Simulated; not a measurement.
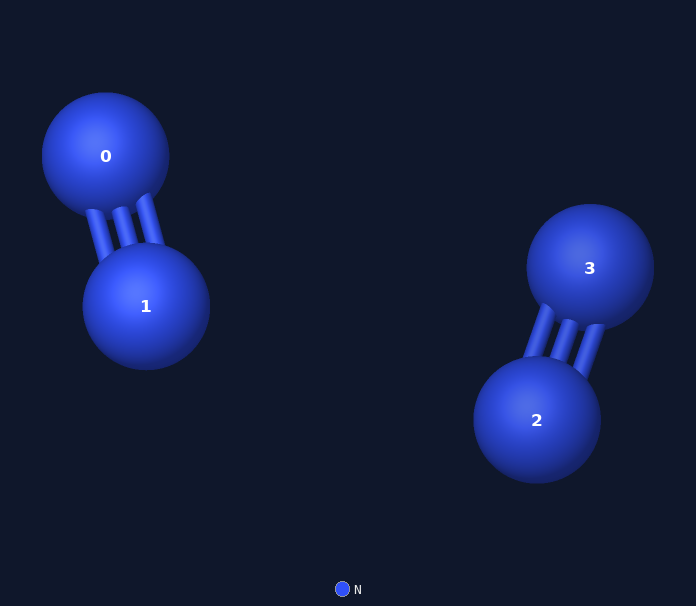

Starting geometry of the run. Atoms are numbered from 0, in the order of the input.

Input file:

```yaml
crystal:
  periodic: [false, false, false]
  atoms:
    - {symbol: N, position_ang: [0.497400, -0.214700, -1.741000]}
    - {symbol: N, position_ang: [-0.496000, 0.211500, -1.551700]}
    - {symbol: N, position_ang: [-0.531800, 0.024900, 1.509800]}
    - {symbol: N, position_ang: [0.530500, -0.021700, 1.782800]}
basis:
  gaussian: {orbitals: def2-SVP}
hamiltonian: {xc: pbe, dispersion: d4}
relax: {f_tol: 0.03, max_steps: 250}
```

Command:

```sh
dft run in.yaml --threads 2 --pin off --events-out ev --progress --plain --max-ram 5222MiB
```

Result (its end):

```
688 factors; their error is unknown
mean field -5949.57509727 eV, -218.6428520577 hartree, gradient 1.6e-5 eV, S^2 0.000000; 1 other end points of the search recorded, 0 dependent functions left out
the calculation of the forces begins
reference -5949.57511163 eV, -218.6428525855 hartree; 14, 14 occupied and 42, 42 virtual orbitals, 688 factors
Total energy: -5949.61223935 eV, -218.6442170041 hartree
Atom 0 at     0.349246    -0.334234    -1.654209 Å, force    -0.002738     0.001533     0.002223 eV/Å
Atom 1 at    -0.452431     0.384684    -1.930716 Å, force     0.001359    -0.000897    -0.003825 eV/Å
Atom 2 at    -0.416704    -0.177603     1.534734 Å, force    -0.002866    -0.002003    -0.003063 eV/Å
Atom 3 at     0.519988     0.127153     2.050091 Å, force     0.004244     0.001366     0.004665 eV/Å
Dipole moment:    -0.000628    -0.000023    -0.000046 e Å
```

Time and hardware: the run behind this (4 atoms in its input) needed 7 s of wall time on 2 threads of Arm Neoverse V1. The host was shared, and the program was a development build.
